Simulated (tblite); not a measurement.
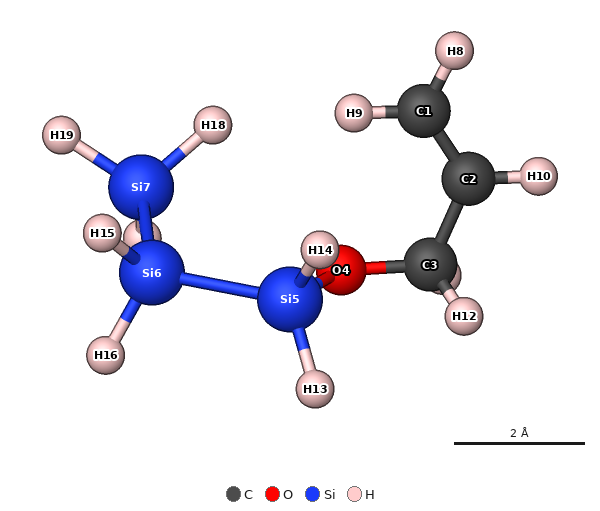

*The input geometry (ball-and-stick view, seen at a tilt; atoms are numbered from 1 in the order of the input).*

Run report: C₃H₁₂OSi₃, molecular dynamics (part 1 of 3)

C₃H₁₂OSi₃, SMILES C=CCO[SiH2][SiH2][SiH3], computed with GFN2-xTB Langevin dynamics, gas phase (tblite 0.8.0).

## Output
```
t/fs     T/K      E/eV
    0.0   325.0   -592.90218
   25.0   207.1   -592.18555
   50.0   345.6   -592.37950
   75.0   245.8   -592.01391
  100.0   542.8   -592.11856
  125.0   460.6   -591.69758
  150.0   556.6   -591.73239
  175.0   370.0   -591.54402
  200.0   462.8   -591.75945
  225.0   385.8   -591.65831
  250.0   562.1   -592.02892
  275.0   401.1   -591.53003
  300.0   517.1   -591.79623
  325.0   522.1   -591.57782
  350.0   594.4   -591.94449
  375.0   404.2   -591.99028
  400.0   492.4   -591.86881
  425.0   452.5   -591.66119
  450.0   564.5   -591.82496
  475.0   546.4   -591.69820
  500.0   533.9   -591.82452
  525.0   398.1   -591.81585
  550.0   341.1   -591.96357
  575.0   316.5   -591.51874
  600.0   577.6   -592.12953
  625.0   461.0   -591.47235
  650.0   468.5   -592.00014
  675.0   383.6   -591.79869
  700.0   566.6   -591.97363
  725.0   466.0   -591.85134
  750.0   434.5   -591.53065
  775.0   489.9   -591.67434
  800.0   483.9   -592.05854
  825.0   399.4   -591.92421
  850.0   364.6   -591.70608
  875.0   469.0   -591.62634
  900.0   548.0   -591.83217
  925.0   684.6   -591.85646
  950.0   618.6   -591.70038
  975.0   587.2   -591.66330
 1000.0   635.2   -591.59320
```

## Trajectory as extended XYZ (Å, eV, eV/Å), 41 frames, from step=0 to step=40
```
19
Properties=species:S:1:pos:R:3:forces:R:3 step=0 time_fs=0.0 energy=-592.90218 temperature=325.0
C    -2.1358    1.4423   -0.1619    0.0065   0.0050   0.0016
C    -2.5876    0.3038    0.3254   -0.0039  -0.0022   0.0031
C    -1.7547   -0.9198    0.5657    0.0049  -0.0006   0.0012
O    -0.4415   -0.8011    0.1235   -0.0007  -0.0019  -0.0083
Si    0.1527   -1.1232   -1.3580   -0.0009   0.0032   0.0062
Si    2.2991   -0.4065   -0.9697   -0.0029  -0.0017  -0.0066
Si    2.6093    0.9053    0.9178    0.0052  -0.0008   0.0054
H    -2.7786    2.2923   -0.3113   -0.0027  -0.0010   0.0006
H    -1.0992    1.5676   -0.4259    0.0037   0.0007  -0.0040
H    -3.6263    0.1828    0.6019   -0.0042  -0.0048  -0.0029
H    -1.7184   -1.1180    1.6461   -0.0040   0.0016   0.0054
H    -2.2427   -1.7806    0.0883   -0.0001   0.0003  -0.0002
H    -0.0851   -2.5448   -1.6675    0.0026   0.0000   0.0008
H    -0.6152   -0.4279   -2.4051   -0.0009   0.0016  -0.0010
H     2.7611    0.3146   -2.1710   -0.0026  -0.0020  -0.0054
H     3.2122   -1.5643   -0.9408    0.0024   0.0029   0.0018
H     2.9251    0.1159    2.1132   -0.0012  -0.0014   0.0030
H     1.4161    1.6908    1.2503    0.0034   0.0035  -0.0032
H     3.6998    1.8801    0.7867   -0.0046  -0.0026   0.0023
19
Properties=species:S:1:pos:R:3:forces:R:3 step=1 time_fs=25.0 energy=-592.18555 temperature=207.1
C    -2.0959    1.5117   -0.1026    0.7347  -1.8287   0.9648
C    -2.6120    0.3599    0.3547    1.5214   0.0357  -0.3898
C    -1.7512   -0.9317    0.4504    0.2860   1.0968   0.5661
O    -0.3503   -0.8030    0.1809   -1.8087  -0.0121   0.3439
Si    0.1330   -1.1117   -1.3196    1.3091   0.7862  -1.2013
Si    2.3550   -0.4761   -0.9661    0.5917   0.0424  -0.9873
Si    2.5091    0.8831    0.8848    0.0853  -0.0833  -0.1219
H    -2.5636    2.4519   -0.2086   -0.6370   0.3883   0.0467
H    -1.0047    1.5261   -0.2347   -0.6330   0.0020  -0.3589
H    -3.6049    0.1842    0.7528    0.0180   0.2468  -0.4559
H    -1.8094   -1.2875    1.4741   -0.0939  -0.0602   0.4103
H    -2.1708   -1.7119   -0.1733   -0.2358  -0.0301  -0.2889
H    -0.1083   -2.4645   -1.7941   -0.2349  -0.2726   0.0434
H    -0.6047   -0.2024   -2.2729    0.2104  -0.4642   0.2984
H     2.6667    0.5503   -2.0575   -0.2449  -0.4851   0.3398
H     3.5548   -1.3769   -1.2732   -0.8290   0.2229   0.3101
H     3.0065    0.3559    2.1826   -0.4231   0.1904  -0.2635
H     1.1883    1.5323    0.7476    0.1191  -0.0120   0.6206
H     3.4078    1.9742    0.5444    0.2646   0.2369   0.1234
19
Properties=species:S:1:pos:R:3:forces:R:3 step=2 time_fs=50.0 energy=-592.37950 temperature=345.6
C    -1.9998    1.4913    0.0391   -0.6681   1.6191  -1.2486
C    -2.4505    0.3310    0.4191   -1.9942  -0.7495   0.3822
C    -1.7724   -0.9885    0.5059    1.2378   1.1457  -1.0366
O    -0.4079   -0.7976    0.1492   -0.3624  -0.6362   0.2278
Si    0.1905   -1.0709   -1.3490   -0.9284  -0.3391   0.3255
Si    2.3548   -0.5098   -1.0279   -0.7541   1.3242   0.6049
Si    2.4240    0.9459    0.8625    0.0263   0.1054  -0.0841
H    -2.6807    2.3359   -0.2327    0.5304  -0.8138   0.7943
H    -1.0057    1.6811   -0.2831    0.6690  -0.1345   0.1059
H    -3.5268    0.2118    0.6401    0.4431   0.2219  -0.0439
H    -1.8630   -1.3955    1.4944    0.2000  -0.3517   0.5246
H    -2.2679   -1.6343   -0.2285    0.0813  -0.1895   0.1673
H    -0.3870   -2.3687   -1.7005    0.2374  -0.4898  -0.0838
H    -0.5502   -0.3346   -2.3711   -0.0389   0.4479  -0.1758
H     2.5926    0.1827   -2.2956    0.4279   0.0888  -0.1383
H     3.1740   -1.6721   -0.9849    0.6841  -0.6573   0.0216
H     2.8049    0.1804    2.0359    0.3213  -0.2737   0.2201
H     1.1418    1.4849    1.3771    0.1741   0.0211  -0.4465
H     3.3702    2.1028    0.8187   -0.2865  -0.3389  -0.1167
19
Properties=species:S:1:pos:R:3:forces:R:3 step=3 time_fs=75.0 energy=-592.01391 temperature=245.8
C    -1.9068    1.4349    0.2402    1.1135   0.9386  -0.7405
C    -2.5318    0.3230    0.4569    0.7592  -1.0824  -1.0070
C    -1.7468   -0.9282    0.4874   -0.2106  -1.3292   0.9075
O    -0.4085   -0.8909    0.0883   -0.5765   0.0938   0.0591
Si    0.1392   -1.0573   -1.4313   -0.0771  -0.2044  -0.6638
Si    2.3281   -0.4222   -1.0188    0.5829  -1.1892  -0.1704
Si    2.4602    0.9179    0.8304    0.2501  -0.5487   0.3344
H    -2.4414    2.3074    0.3568   -0.8102   1.9478  -0.1174
H    -0.8750    1.5336   -0.1125   -0.4671  -0.2705   0.6942
H    -3.5814    0.1840    0.5205   -0.5587   0.1824   0.5940
H    -1.7325   -1.0901    1.6041    0.0830  -0.7786  -0.7434
H    -2.3197   -1.7256   -0.0550    0.5644   0.2240   0.5723
H    -0.1536   -2.5161   -1.8816    0.0663   1.0986   0.1567
H    -0.6237   -0.0373   -2.2490    0.2172  -0.6611   0.0435
H     3.1944   -0.3127   -2.2708   -0.5230   0.0952   0.6723
H     2.9566   -1.6143   -0.2864   -0.1361   0.2438  -0.6423
H     2.9921    0.1141    1.9737   -0.1372   0.3730  -0.3130
H     1.1020    1.2661    1.1024   -0.7791   0.1596   0.4016
H     3.0732    2.2045    0.8470    0.6389   0.7072  -0.0380
19
Properties=species:S:1:pos:R:3:forces:R:3 step=4 time_fs=100.0 energy=-592.11856 temperature=542.8
C    -1.8990    1.5020    0.3869   -2.9977  -0.4785   0.6854
C    -2.4667    0.2693    0.4874   -0.2831   0.9087  -0.0519
C    -1.7178   -1.0733    0.5858    0.5024   2.1024   0.2364
O    -0.4586   -0.9198   -0.0068    0.5385  -0.1106  -0.3639
Si    0.1422   -1.0209   -1.5385   -0.1985   0.7342   0.8157
Si    2.3055   -0.4799   -1.0036   -0.0556  -0.2686   1.0534
Si    2.4475    0.9793    0.8576   -0.1925   1.0333  -0.7167
H    -2.6824    2.3737    0.3792    1.8293  -1.4585  -0.0604
H    -0.8553    1.7561    0.5072   -0.3381  -0.2770  -0.4144
H    -3.5982    0.1587    0.5697    1.5698   0.2410  -0.3397
H    -1.5449   -1.1646    1.6975   -0.1884  -0.6850  -0.9382
H    -2.2359   -1.8833    0.0826   -0.3103  -0.1175   0.4303
H    -0.0524   -2.3470   -1.9995   -0.1297  -1.2286  -0.3034
H    -0.5975   -0.3116   -2.5906   -0.0666   0.3180   0.1324
H     3.1117    0.1516   -2.0165    0.1735   0.2193  -0.5918
H     3.0517   -1.7765   -0.8129   -0.1842   0.4074   0.0286
H     3.0301    0.4805    2.0870   -0.0531  -0.1547   0.2721
H     1.0909    1.6579    1.1665    1.0167  -0.5039  -0.0928
H     3.3784    2.1589    0.5033   -0.6323  -0.6814   0.2189
19
Properties=species:S:1:pos:R:3:forces:R:3 step=5 time_fs=125.0 energy=-591.69758 temperature=460.6
C    -1.9599    1.4794    0.5281    0.1707  -1.7011  -0.9839
C    -2.5079    0.2398    0.5124    1.0277   0.5285   0.5343
C    -1.6174   -1.0720    0.5259   -1.1858   2.0316  -0.0771
O    -0.4118   -0.9472   -0.1120    0.4998   0.2542   0.4226
Si    0.1328   -1.0398   -1.6341   -0.6427  -0.5786  -0.0654
Si    2.2340   -0.5222   -0.8707   -0.9850   1.8413  -1.1808
Si    2.4913    1.0399    0.8515    0.3912  -0.6110   0.6559
H    -2.4478    2.4386    0.2917    0.0982  -0.8998   0.6409
H    -0.8516    1.4788    0.4921   -0.8213   0.2980   0.0351
H    -3.5824    0.0183    0.6170    0.6772   0.3185  -0.2998
H    -1.4284   -1.3752    1.5508   -0.0497  -0.0909   0.2792
H    -2.1827   -1.8009   -0.0015   -0.7726  -0.9110  -0.2356
H    -0.4119   -2.2954   -2.3343    0.3758   0.7056   0.3441
H    -0.4138    0.1169   -2.4074    0.0526  -0.4242   0.0594
H     2.2116    0.5224   -2.1117    0.8087  -0.5425   0.7618
H     3.4281   -1.2947   -1.0119    0.5419  -0.5169  -0.1046
H     3.0662    0.5633    2.1405    0.0942  -0.3126  -0.2984
H     1.5804    1.9437    1.5198   -0.7836   0.1945  -0.2184
H     3.4759    1.9697    0.3699    0.5028   0.4165  -0.2693
19
Properties=species:S:1:pos:R:3:forces:R:3 step=6 time_fs=150.0 energy=-591.73239 temperature=556.6
C    -1.8617    1.3715    0.5477   -0.7751   2.9034   0.7957
C    -2.4122    0.2353    0.5428   -1.4140  -3.7014  -0.6587
C    -1.6854   -1.0526    0.4974    0.2282  -0.5891  -1.6319
O    -0.4367   -1.0437   -0.1131    0.2565   0.1918  -0.9132
Si    0.0677   -1.0330   -1.6847    0.9940   0.9364   0.6963
Si    2.1668   -0.4033   -0.8603    0.2693  -2.1974   0.3001
Si    2.5788    1.0458    0.8749   -0.4282   0.6093  -1.2221
H    -2.4458    2.1755    0.8900   -0.7018   1.2924  -0.3189
H    -0.8795    1.5834    0.4545    2.8654   0.2088  -0.2316
H    -3.4690    0.0802    0.5413   -0.5767   0.1625   0.4573
H    -1.5138   -1.3126    1.4984    0.2807  -0.5985   1.7481
H    -2.2460   -1.8583    0.0352   -0.6183  -0.1583  -0.1315
H    -0.1743   -2.1664   -2.6099   -0.2205   0.1508   0.4538
H    -0.3202    0.1811   -2.4554   -0.4436  -0.3490   0.1048
H     2.9324    0.1715   -1.8970    0.6542   0.4450  -1.2152
H     2.9646   -1.7750   -0.6816   -0.5058   1.0605  -0.0149
H     3.0301    0.3380    2.0102    0.2478  -0.3055   1.0735
H     1.2390    1.6479    0.9405    0.1147   0.2668   0.5512
H     3.5110    2.1752    0.5926   -0.2266  -0.3284   0.1570
19
Properties=species:S:1:pos:R:3:forces:R:3 step=7 time_fs=175.0 energy=-591.54402 temperature=370.0
C    -1.8298    1.3781    0.6282   -1.1988   1.4826  -0.8073
C    -2.3856    0.1847    0.6329   -0.1583  -0.9211  -0.0878
C    -1.7688   -1.1975    0.4978    1.1606   0.8065  -1.6966
O    -0.5126   -1.1860   -0.2143   -0.8917   0.7224   0.9076
Si    0.0804   -0.8755   -1.7081   -0.7581  -1.6338   0.7971
Si    2.1895   -0.3756   -0.9416    0.8427  -0.3888   0.5097
Si    2.6249    1.0759    0.8916   -0.4095  -0.4817   1.2258
H    -2.5695    2.2482    0.5807    1.2928  -1.0514   0.4037
H    -0.8038    1.6544    0.4521    0.0024  -0.3430   0.1985
H    -3.4629    0.1706    0.7425   -0.0363  -0.2881   0.0381
H    -1.5035   -1.6352    1.4195    0.2293  -0.2128   1.5141
H    -2.4237   -1.9423    0.0229   -0.2097   0.5168  -0.2608
H     0.0805   -2.3812   -1.9778    0.2144   0.7215  -0.8032
H    -0.9923   -0.2503   -2.4850    0.2800   0.1993  -0.2097
H     3.2772   -0.7704   -1.9641   -0.5875   0.5890   0.4124
H     2.3854   -1.5259   -0.0080    0.0098  -0.2029  -0.2500
H     3.0216    0.3630    2.2615   -0.1354   0.3957  -1.2966
H     1.3492    1.6500    1.4022    0.1104  -0.0276  -0.3077
H     3.5117    2.2276    0.9191    0.2430   0.1176  -0.2875
19
Properties=species:S:1:pos:R:3:forces:R:3 step=8 time_fs=200.0 energy=-591.75945 temperature=462.8
C    -1.8226    1.3245    0.5623   -0.4212  -2.4161  -0.7909
C    -2.4655    0.1235    0.7126    1.0202   1.9523   0.4988
C    -1.8335   -1.2419    0.4117    0.2265  -0.2375  -0.9236
O    -0.5837   -1.2458   -0.2870   -1.3208   0.2465   1.3881
Si    0.0784   -0.8652   -1.6665    1.5113   2.0491  -1.1980
Si    2.2568   -0.3703   -0.8728   -1.1231  -0.3537   0.3705
Si    2.6130    1.1177    0.9257    1.9108  -0.8673  -1.5474
H    -2.1941    2.3438    0.6479   -0.1843  -0.7576   0.4105
H    -0.8486    1.2463    0.0817   -0.1425   0.2673   0.0930
H    -3.4092    0.1264    1.2889    0.4811  -0.3952  -0.7136
H    -1.5703   -1.7715    1.3415   -0.4321   0.1770   0.0025
H    -2.5075   -1.9082   -0.2099    0.1763   0.8077   0.7767
H     0.0140   -1.6578   -2.8521   -0.2008  -1.3402  -0.2806
H    -0.4197    0.2918   -2.5035   -0.2204   0.1285   0.7626
H     3.1182   -0.3312   -2.0721    0.0331  -0.0039   0.3228
H     2.4352   -1.6249   -0.1041    0.4900  -0.1391  -0.2463
H     3.4042    0.3798    1.9283   -0.3116   0.2282   0.1058
H     1.4812    1.8005    1.3514   -1.4591   0.6932   0.8173
H     3.5162    2.1861    0.4432   -0.0332  -0.0391   0.1519
19
Properties=species:S:1:pos:R:3:forces:R:3 step=9 time_fs=225.0 energy=-591.65831 temperature=385.8
C    -1.8624    1.1992    0.4274    1.7618  -0.5477  -0.5125
C    -2.2956    0.0148    0.8101   -1.0712   3.0911   0.7143
C    -1.9478   -1.2226    0.2730    0.6767  -3.2733  -2.4655
O    -0.6614   -1.1664   -0.2708    0.5604  -0.3567   0.1045
Si    0.1610   -0.7537   -1.6422   -1.5924  -2.4676   0.7884
Si    2.2281   -0.4715   -0.7588    0.9910   0.8123  -0.8310
Si    2.6135    1.1209    0.8714   -0.1893   0.7512  -0.2572
H    -2.1234    2.0905    0.8887   -0.8410   1.1912   0.6122
H    -0.9909    1.3157   -0.2157   -0.3420  -0.1450   0.1262
H    -3.1551    0.0228    1.4073   -1.0986  -0.1694   1.1560
H    -1.9706   -2.0929    0.9667    0.0720   0.5235  -0.0071
H    -2.7545   -1.4885   -0.5144    0.9858   0.1187   0.4680
H    -0.4017   -1.9360   -2.4784    0.7546   0.8606  -0.0308
H    -0.4700    0.4227   -2.1118   -0.2606   0.9326  -0.8113
H     2.8052    0.4737   -1.7991   -0.1737  -0.3094  -0.1536
H     3.3111   -1.4650   -0.9400   -0.3849  -0.2118   0.2943
H     3.6768    0.8005    1.7791    0.4087  -0.2170   0.5299
H     1.4079    1.4437    1.6950    0.4167   0.0653  -0.3204
H     3.2236    2.3333    0.1319   -0.6740  -0.6485   0.5956
19
Properties=species:S:1:pos:R:3:forces:R:3 step=10 time_fs=250.0 energy=-592.02892 temperature=562.1
C    -1.9650    1.1626    0.3363    0.0001   3.6427   0.2068
C    -2.3719    0.0251    0.7930   -0.3564  -0.7971   2.1146
C    -2.0001   -1.2117    0.0773    0.0522   0.2786  -2.1044
O    -0.5977   -1.1715   -0.1226   -0.0841   0.2105  -1.3095
Si    0.1416   -0.7419   -1.5274    0.4326   1.0495   1.0078
Si    2.3204   -0.4590   -0.8176   -0.3170   0.3748   0.2363
Si    2.6134    1.1084    0.8832   -0.6840  -1.3488   1.1287
H    -1.9790    2.1865    0.8596   -0.2752  -1.8631  -0.5620
H    -1.6424    1.2443   -0.6701    0.3462   0.1111  -0.5048
H    -2.7064   -0.0547    1.8419    0.0193  -0.1477  -0.6465
H    -2.1384   -2.0943    0.6152   -0.6458  -1.3828   1.1333
H    -2.5786   -1.3326   -0.9145    0.8295   0.2961   1.0728
H     0.1255   -1.7305   -2.5476   -0.4612  -0.7094  -0.6894
H    -0.4020    0.5435   -2.1838    0.2286  -0.8970   0.3159
H     2.8193    0.2474   -1.9915    0.3299   0.1068  -0.3443
H     3.1517   -1.6639   -0.8095    0.0114  -0.0758   0.1327
H     3.6497    1.0119    1.9332    0.0871   0.0445  -0.3951
H     1.4035    1.1343    1.7746    0.2492  -0.1024  -0.3073
H     2.5616    2.3885    0.2985    0.2376   1.2095  -0.4856
19
Properties=species:S:1:pos:R:3:forces:R:3 step=11 time_fs=275.0 energy=-591.53003 temperature=401.1
C    -2.2350    1.3523    0.2999   -0.1369  -2.1818  -1.4290
C    -2.3733    0.1067    0.7876    0.7329  -0.1527  -0.3945
C    -1.9845   -1.2344    0.0181   -0.7919   2.2929  -0.5098
O    -0.6032   -1.2792   -0.0897    0.8851   0.2823  -0.7431
Si    0.2226   -0.7859   -1.4237   -0.6331  -0.5472  -1.3053
Si    2.4303   -0.3474   -0.9349    0.3708  -1.3865   0.4470
Si    2.5670    1.0074    0.9330    0.1292   1.4400  -1.6160
H    -2.5748    2.2319    0.7601   -0.0359   0.5853   0.9574
H    -1.9548    1.5254   -0.7460   -0.0965  -0.2725   0.4138
H    -2.5590    0.0503    1.8523   -0.3039  -0.4356  -0.0621
H    -2.2677   -2.2087    0.3828   -0.5030   0.1009   0.9813
H    -2.5058   -1.1471   -0.9786    0.6066   0.0242   0.4971
H    -0.3998   -1.5612   -2.6464    0.6491  -0.0228   0.9254
H    -0.2988    0.4465   -1.9730   -0.2451   0.7908   0.0896
H     3.4418   -0.2439   -2.0839   -0.8107  -0.0983   0.6973
H     2.7295   -1.6572   -0.1755    0.2843   0.3911  -0.6533
H     3.9059    1.0269    1.4937   -0.0207  -0.1455   0.5079
H     1.3528    0.6632    1.6420    0.0548   0.1392   0.5275
H     2.4859    2.4449    0.3419   -0.1351  -0.8038   0.6688
19
Properties=species:S:1:pos:R:3:forces:R:3 step=12 time_fs=300.0 energy=-591.79623 temperature=517.1
C    -2.5454    1.3648    0.2288    1.4173   2.0781   0.2623
C    -2.3430    0.1553    0.7168   -0.8252   1.2080   0.8378
C    -1.9591   -1.0407   -0.0140   -0.7244  -2.6682   0.3306
O    -0.6020   -1.2584   -0.0836    1.6277   0.5578  -0.2294
Si    0.2970   -0.7937   -1.3878   -0.8792   1.4705   1.1109
Si    2.4822   -0.4190   -0.9450    0.0379   0.8774  -0.3086
Si    2.5341    0.9614    0.9341    0.6862  -0.8416   1.1285
H    -2.6600    2.2264    0.9548   -0.3445  -1.1470  -0.9365
H    -2.2043    1.7396   -0.7482   -0.6212  -0.6268   0.3028
H    -2.5923    0.1096    1.7618    0.1406  -0.6645   0.3600
H    -2.3363   -2.0225    0.4531   -0.0004   1.2616  -0.1476
H    -2.3741   -1.0312   -1.0022   -0.3806   0.1869  -0.8206
H     0.1371   -1.8510   -2.2749   -0.4200  -1.2592  -1.4953
H    -0.4023    0.4885   -1.8710    0.4800  -0.7612   0.0025
H     2.9195   -0.0027   -2.3621    0.0121  -0.0541   0.9108
H     3.3675   -1.5177   -0.6208    0.1858  -0.3629  -0.0179
H     3.7780    0.7886    1.7411    0.1166   0.0198  -0.4136
H     1.6836    0.3810    2.0291   -0.1865   0.2991  -0.6034
H     2.4471    2.3987    1.0015   -0.3223   0.4261  -0.2731
19
Properties=species:S:1:pos:R:3:forces:R:3 step=13 time_fs=325.0 energy=-591.57782 temperature=522.1
C    -2.6666    1.4110    0.2209    0.1336  -0.9616   1.4613
C    -2.2724    0.2490    0.7911   -0.3310   3.2013   0.0427
C    -1.9946   -0.9081    0.0111    1.2931  -4.5791   0.7092
O    -0.5486   -1.1973   -0.0954   -0.9895   0.4245  -0.0913
Si    0.2747   -0.9232   -1.4713    0.0799  -0.1299  -1.2469
Si    2.4924   -0.4382   -0.9809   -0.0703   1.0653   0.8578
Si    2.5713    0.9188    1.0410   -0.1320  -0.8488  -0.1408
H    -2.9017    2.3180    0.7826    0.2855  -0.5012  -0.1292
H    -2.8695    1.4544   -0.8190   -0.1204   0.0012  -0.5940
H    -1.9918    0.2038    1.8370   -0.1919   0.0362  -0.0696
H    -2.4089   -1.8945    0.5697    0.6850   1.7608  -0.9009
H    -2.3696   -0.9784   -0.9809   -0.5696   0.4669  -0.7078
H    -0.1326   -1.9530   -2.6741    0.2999   0.8864   1.2280
H    -0.1408    0.4286   -1.9989   -0.0869  -0.5581   0.0667
H     2.6807    0.8690   -1.6709    0.1348  -0.3970  -0.7617
H     3.7274   -1.2359   -1.3133   -0.6853   0.2131   0.1543
H     3.9398    0.8405    1.5418    0.0548   0.1157   0.2151
H     1.6036    0.3778    1.9815   -0.0203  -0.3497   0.3315
H     2.1372    2.3144    1.1873    0.2306   0.1539  -0.4245
```

Time and hardware: the tblite run behind this (19 atoms in its input) took 59 s on one thread (processor not recorded).
